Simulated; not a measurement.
**W$_{2}$Cl: single-point calculation**

System: W$_{2}$Cl (R-3m, 3 atoms in the cell).
Method: DFT PBE, scalar-relativistic, plane waves, PAW, spin-polarised.

The structure was made by swapping elements on the sites of another compound; it need not be a known phase. It belongs to a series of runs on one base structure; here: cadmium chloride type (R-3m, No. 166). Figures and captions count atoms from 1; the log counts them from 0 in places.

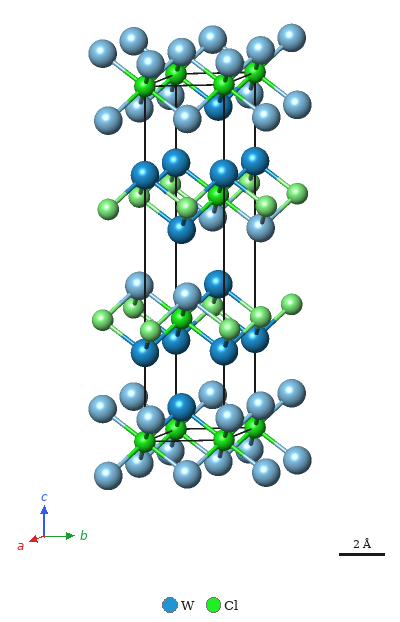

The structure as given in the input (ball-and-stick view of the cell 3 times as large as that of the calculation, set on its symmetry axes, seen slightly off an axis; neighbours outside the cell are drawn fainter).

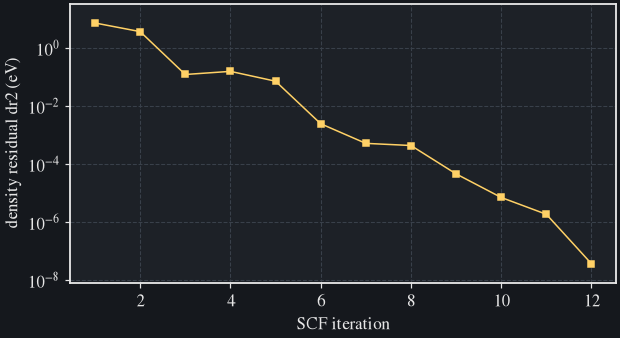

Convergence of the self-consistent field: density residual dr2 against the SCF iteration. The residual falls almost steadily, with no more than small rises.

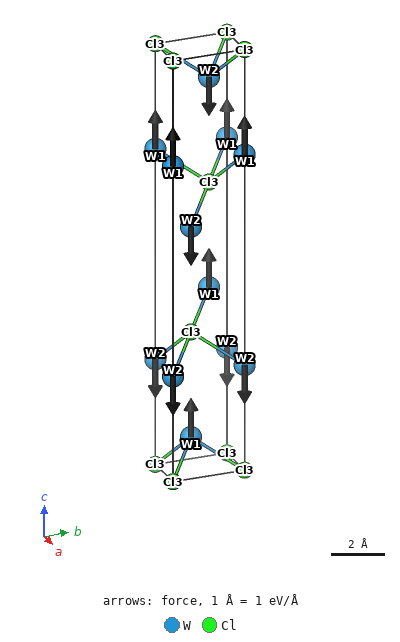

Forces on the atoms as black arrows (ball-and-stick view of the cell 3 times as large as that of the calculation, set on its symmetry axes, seen slightly off an axis; atoms are numbered from 1 in the order of the input). The largest act on W1, W2 (1.53 eV/Å). The geometry is not a stationary point of this energy.

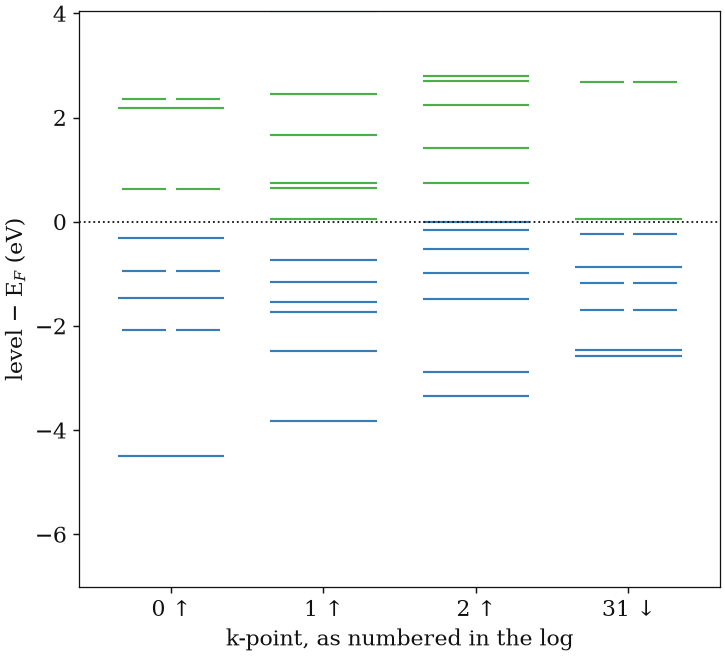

Kohn–Sham levels near the Fermi level (dotted) at the few k-points that the log prints; levels within 0.02 eV of each other stand side by side. The system is metallic on the full mesh.

These pictures come from the run below.

**Input file**
```yaml
crystal:
  lattice:
    - [1.7891845789, 1.0329861983, 5.4037951248]
    - [-1.7891845789, 1.0329861983, 5.4037951248]
    - [0.0, -2.0659723965, 5.4037951248]
  atoms:
    - { symbol: W, position: [0.75, 0.75, 0.75] }
    - { symbol: W, position: [0.25, 0.25, 0.25] }
    - { symbol: Cl, position: [0.0, 0.0, 0.0] }
basis:
  ecutwfc: 420
kpoints:
  mp_grid: { grid: [6, 6, 6] }
hamiltonian:
  xc: pbe
scf:
  occupations: { method: gaussian, width: 0.1 }
  lower_state_search: "off"
output:
  forces: true
  stress: true
  eigenvalues: true
  populations: true
magnetization:
  spin_polarized: true
```

Launched with:
```bash
dft run input.yaml --threads 1 --pin off --max-ram 2560MiB --backend cpu --events-out ev --progress --plain --runs-dir out
```

**What the program printed**
```
basis.fft_grid_basis auto: the FFT boxes are laid along the combinations [[1, 0, -1], [0, 1, -1], [0, 0, 1]] of the cell's own vectors, 3.578, 3.578 and 5.785 Å long. The dense box has 24×24×40 points. Along the cell's own vectors, as sized, it would have 40×40×40, 2.78 times as many. Of the 12 symmetry operations that the crystal satisfies within crystal.symmetry.tolerance (time reversal apart; of a slab, those that keep its plane) the dense box along the cell's own vectors carries 12, and the one as laid loses 8 of those. basis.fft_grid_basis: typed keeps the cell's own vectors: state it where this run's energies or levels are differenced outside the engine with another run's, or held beside a run that keeps those vectors.
band count auto-derived: 26 (N_el = 35.0; filled up to band 18; 22 by the electrons, moments and atoms)
Engine: dft, x86_64-unknown-linux-gnu
Pseudopotentials: kind: paw
Pseudopotential: W, paw, valence charge 14, recommended cutoff 420 eV (normal), W.paw
Pseudopotential: Cl, paw, valence charge 7, recommended cutoff 420 eV (normal), Cl.paw
Functional definition: PBE
  parameter kappa = 0.804
  parameter beta = 0.06672455060314922
  exchange = pbe_x(kappa = kappa, mu = beta*pi^2/3)
  correlation = pbe_c(beta = beta)
Crystal: 3 atoms, lattice volume = 59.924 Å³
Basis set: ecut = 420 eV, 1171 PW (Γ), FFT grids on a1−a3, a2−a3, a3, exchange–correlation on 48×48×80 points (8 copies of the dense FFT grid, shifted against one another)
Bands: 26, of which v1, the nominal top of the filled ones, is band 18 counted from 1 (17 counted from 0)
Symmetry: 12 space group operations
Space group: R-3m (ITA 166), of the structure as read, at distance tolerance 3.9e-5 Å
k-points: 32 of 216
Non-local potential: W, projectors of the file, l = 0: 3, l = 1: 2, l = 2: 2, l = 3: 1
Non-local potential: Cl, projectors of the file, l = 0: 2, l = 1: 2, l = 2: 2
PAW form: soft (Blöchl's): semilocal exchange-correlation on the pseudo side does not see the compensation charge
PAW one-centre angular grid: W, 590 points (default); XC on 64 Gauss nodes
PAW one-centre angular grid: Cl, 110 points (default); XC on 64 Gauss nodes
Initial density: superposition of atomic densities (chi_scale 0.1, normalization cell, long waves kept (reshape's long-wave potential 0.03 eV rms))
Initial wavefunctions: pseudopotential atomic-orbital guess
Functional: x = pbe(κ = 0.804, μ = 0.2195149727645171), c = pbe(β = 0.06672455060314922)
SCF iter   1: F=—  HF=-21843.896819 eV  |F-HF|=—  |Δ(HF+E_count)|=         —  Δρ=3.07e-2 (↑3.07e-2 ↓3.07e-2)  dr2=7.39e0  dr2_m=0.00e0  M=0.000 μB ∫|m|=0.000 μB  β_m=0.30  ethr=3.10e-3  ⟨swp⟩=5.8  Hψ=3986  notcnv=0
preconditioner: auto → Kerker (q_TF=auto, 2.494 Å⁻¹)  [metal: Δε(μ)=0.063 eV  Ē_g=8.035 eV  σ=0.100 eV  W_gap=0.34  n_scr=16 (ndim 8)  ℏωp=20.9 eV  f_vac=0.000  D(μ)=4.39/eV (n_scr^D=42)]
spin=Collinear: Kerker preconditioning applied to the charge; magnetization (m = ρ↑ − ρ↓) channel mixes plain (no charge-response kernel on spin).
SCF iter   2: F=—  HF=-21843.089447 eV  |F-HF|=—  |Δ(HF+E_count)|=   8.07e-1  Δρ=1.99e-2 (↑1.99e-2 ↓1.99e-2)  dr2=3.73e0  dr2_m=0.00e0  M=0.000 μB ∫|m|=0.000 μB  β_m=0.59  ethr=3.10e-3  ⟨swp⟩=2.0  Hψ=1248  notcnv=0  defer=55
SCF iter   3: F=—  HF=-21838.029810 eV  |F-HF|=—  |Δ(HF+E_count)|=    5.06e0  Δρ=7.36e-2 (↑7.36e-2 ↓6.70e-2)  dr2=1.24e-1  dr2_m=2.69e0  M=5.675 μB ∫|m|=5.675 μB  ethr=3.10e-3  ⟨swp⟩=2.4  Hψ=1305  notcnv=0  defer=55
Mixer restart at iter 3: flushing history
SCF iter   4: F=—  HF=-21841.390270 eV  |F-HF|=—  |Δ(HF+E_count)|=         —  Δρ=3.53e-2 (↑3.43e-2 ↓3.53e-2)  dr2=1.59e-1  dr2_m=6.51e-1  M=2.663 μB ∫|m|=2.678 μB  β_m=0.59  ethr=3.54e-4  ⟨swp⟩=3.9  Hψ=4764  notcnv=0  defer=75
SCF iter   5: F=—  HF=-21841.889786 eV  |F-HF|=—  |Δ(HF+E_count)|=   5.00e-1  Δρ=2.32e-2 (↑2.32e-2 ↓2.21e-2)  dr2=7.28e-2  dr2_m=2.76e-1  M=2.011 μB ∫|m|=2.027 μB  β_m=0.77  ethr=3.54e-4  ⟨swp⟩=2.1  Hψ=2404  notcnv=0  defer=71
SCF iter   6: F=—  HF=-21842.250328 eV  |F-HF|=—  |Δ(HF+E_count)|=   3.61e-1  Δρ=5.14e-3 (↑5.14e-3 ↓4.99e-3)  dr2=2.49e-3  dr2_m=1.36e-2  M=0.787 μB ∫|m|=0.801 μB  β_m=0.90  ethr=2.08e-4  ⟨swp⟩=2.0  Hψ=3133  notcnv=0  defer=76
SCF iter   7: F=—  HF=-21842.281961 eV  |F-HF|=—  |Δ(HF+E_count)|=   3.16e-2  Δρ=2.91e-3 (↑2.91e-3 ↓2.80e-3)  dr2=5.24e-4  dr2_m=4.34e-3  M=0.383 μB ∫|m|=0.389 μB  β_m=0.95  ethr=7.11e-6  ⟨swp⟩=2.3  Hψ=3044  notcnv=0  defer=71
SCF iter   8: F=—  HF=-21842.293339 eV  |F-HF|=—  |Δ(HF+E_count)|=   1.14e-2  Δρ=9.26e-4 (↑6.31e-4 ↓9.26e-4)  dr2=4.42e-4  dr2_m=3.02e-4  M=0.077 μB ∫|m|=0.081 μB  β_m=0.97  ethr=1.50e-6  ⟨swp⟩=3.1  Hψ=3258  notcnv=0  defer=71
Mixer restart at iter 8: flushing history
SCF iter   9: F=—  HF=-21842.294045 eV  |F-HF|=—  |Δ(HF+E_count)|=         —  Δρ=1.12e-4 (↑1.12e-4 ↓1.12e-4)  dr2=4.65e-5  dr2_m=0.00e0  M=0.000 μB ∫|m|=0.000 μB  β_m=0.97  ethr=1.26e-6  ⟨swp⟩=5.0  Hψ=2534  notcnv=0  defer=33
SCF iter  10: F=—  HF=-21842.294040 eV  |F-HF|=—  |Δ(HF+E_count)|=   5.52e-6  Δρ=4.19e-5 (↑4.19e-5 ↓4.19e-5)  dr2=7.15e-6  dr2_m=0.00e0  M=0.000 μB ∫|m|=0.000 μB  β_m=0.99  ethr=1.33e-7  ⟨swp⟩=1.1  Hψ=1090  notcnv=0  defer=33
SCF iter  11: F=—  HF=-21842.294038 eV  |F-HF|=—  |Δ(HF+E_count)|=   1.11e-6  Δρ=1.85e-5 (↑1.85e-5 ↓1.85e-5)  dr2=1.88e-6  dr2_m=0.00e0  M=0.000 μB ∫|m|=0.000 μB  β_m=0.99  ethr=2.04e-8  ⟨swp⟩=2.0  Hψ=1062  notcnv=0  defer=33
SCF iter  12: F=-21842.294038 eV  HF=-21842.294038 eV  |F-HF|=2.92e-9  |Δ(HF+E_count)|=   3.07e-7  Δρ=3.57e-6 (↑3.57e-6 ↓3.57e-6)  dr2=3.71e-8  dr2_m=0.00e0  M=0.000 μB ∫|m|=0.000 μB  ethr=2.86e-10  ⟨swp⟩=7.5  Hψ=3479  notcnv=0
SCF 1 converged in 12 iterations: F = -21842.294038 eV  dr2 = 3.71e-8
  greatest PAW one-centre occupation: 0.999 electrons in one spin orbital (limit 2), on the W atom at site 1 (counted from 0), in its partial waves of l = 0
SCF converged after 12 iterations
Magnetization: 0.0000 μB (17.5000 up, 17.5000 down)
Absolute magnetization: 0.0000 μB (∫|ρ↑−ρ↓|)
Spin contamination: 0.0000 ħ² per cell (⟨S²⟩ above its minimum at these occupations)
Per-site moments (μB) at R_I (Å): [(0.0, 1.0182405672447623), (0.0, 1.0182405672447623), (0.0, 1.0182405672447623)]
Free energy (F): -21842.294038 eV
Harris-Foulkes:  -21842.294038 eV  (|F-HF|=2.92e-9)
Internal energy: -21842.273220 eV  (E = F + TS)
E sigma→0 (E₀):  -21842.283629 eV
Entropy (-TS):   -0.020819 eV (-6.940 meV/atom)
Fermi energy:    14.517322 eV
--- Per-component energies (eV) ---
  E_band       = -368.241887
  E_kinetic    = 1053.324931
  E_local      = -2061.642545  (includes V_loc(G=0)·N_el)
  E_nonlocal   = 33.932030
  E_hartree    = 722.338104
  E_xc         = -633.154452
  E_vxc        = -589.650217  (∫ρ·V_xc dr)
  E_paw        = -17785.452531  (= ΣΔE_a)
  E_vpaw       = -248.879222  (= ΣTr[D̂ρ^β])
  E_aug_tail   = -0.000030  (compensation charges beyond the density's cutoff)
  E_ewald      = -3171.618727
  E_smearing   = -0.020819  (= −TS)
  E_closure    = -0.000000  (closes the sum)
  Σ components = -21842.294038   (vs F -21842.294038, Δ=0.00e0)
--- Forces (eV/Å), atoms counted from 1 ---
  atom   1  W      0.00000000     0.00000000     1.52683519
  atom   2  W     -0.00000000    -0.00000000    -1.52683519
  atom   3  Cl     0.00000000     0.00000000    -0.00000000
  max |Σ_I F_I| component: 2.22e-16 eV/Å
--- Stress (GPa, compression-positive) ---
      -19.538527       0.000000       0.000000
        0.000000     -19.538527      -0.000000
        0.000000      -0.000000     -29.503115
  P = ⅓ Tr σ = -22.8601 GPa (-228.601 kbar)
--- Band table (eV; the first three rows and the last of 64) ---
  k-point 0 ↑: bands = ["-60.1660", "-60.1570", "-24.4543", "-24.3729", "-24.3729", "-24.3420", "-24.3420", "-24.2599", "-5.4447", "5.2913", "6.4182", "6.4182", "10.0230", "12.4319", "12.4319", "13.0473", "13.5760", "13.5760", "14.2066", "15.1534", "15.1534", "16.7092", "16.8670", "16.8670", "19.6815", "22.2436"]
  k-point 1 ↑: bands = ["-60.1647", "-60.1569", "-24.4392", "-24.3931", "-24.3766", "-24.3660", "-24.3492", "-24.2693", "-5.3368", "5.5297", "5.8257", "6.3712", "10.6964", "12.0390", "12.7778", "12.9773", "13.3576", "13.7764", "14.5715", "15.1730", "15.2657", "16.1814", "16.9774", "18.5596", "19.4858", "21.6541"]
  k-point 2 ↑: bands = ["-60.1617", "-60.1572", "-24.4382", "-24.4222", "-24.3867", "-24.3832", "-24.3646", "-24.2971", "-5.1210", "5.0293", "5.9817", "6.2705", "11.1690", "11.6257", "13.0403", "13.5366", "13.9953", "14.3686", "14.5113", "15.2535", "15.9320", "16.7581", "17.2268", "17.3087", "20.6771", "21.5874"]
  k-point 31 ↓: bands = ["-60.1621", "-60.1609", "-24.3796", "-24.3583", "-24.3583", "-24.3566", "-24.3566", "-24.3365", "-5.4143", "5.0269", "6.4560", "6.4560", "11.9370", "12.0526", "12.8299", "12.8299", "13.3518", "13.3518", "13.6450", "14.2831", "14.2831", "14.5623", "17.2052", "17.2052", "23.1672", "23.9411"]
--- Löwdin populations: 3 sites ---
  site symbol       q [e]    m [muB]
     0      W     13.9024     0.0000
     1      W     13.9024     0.0000
     2     Cl      6.7179     0.0000
  spilling = 0.013634 (of n_electrons = 35.000000)
```

**File populations.tsv**
```
# site	symbol	l	j	q_up	q_dn
# orbitals = lowdin
# n_electrons = 35.000000
# spilling = 0.013634
0	W	0_5S	-	0.995732	0.995732
0	W	0_6S	-	0.401913	0.401913
0	W	1_5P	-	2.998153	2.998153
0	W	2_5D	-	2.555427	2.555427
1	W	0_5S	-	0.995732	0.995732
1	W	0_6S	-	0.401913	0.401913
1	W	1_5P	-	2.998153	2.998153
1	W	2_5D	-	2.555427	2.555427
2	Cl	0_3S	-	0.890041	0.890041
2	Cl	1_3P	-	2.468923	2.468923
```

**Key numbers**

| quantity | value |
| --- | --- |
| outcome | converged |
| space group (tolerance 0.01 Å) | R-3m (166) |
| electrons treated | 35 |
| free energy | −21842.2940 eV |
| Fermi energy | 14.517 eV |
| gap on the k-point mesh | none (metallic) |
| net moment of the cell | 0.00 μB |
| integrated absolute moment | 0.00 μB |
| pressure | −22.86 GPa |
| largest force (length of the vector) | 1.527 eV/Å |
| hardware | 1 thread of AMD EPYC (Zen 5), 128 GiB of memory available, shared host |
| wall time | 2 s |
| peak memory | 0.42 GiB |

**Remarks**

The program warns: spin is on but no starting moments are given; the state was not tested for a lower one. Spin–orbit coupling is left out, which matters for W. The cell is under a tension of 23 GPa at this level, so it is not at its equilibrium volume.
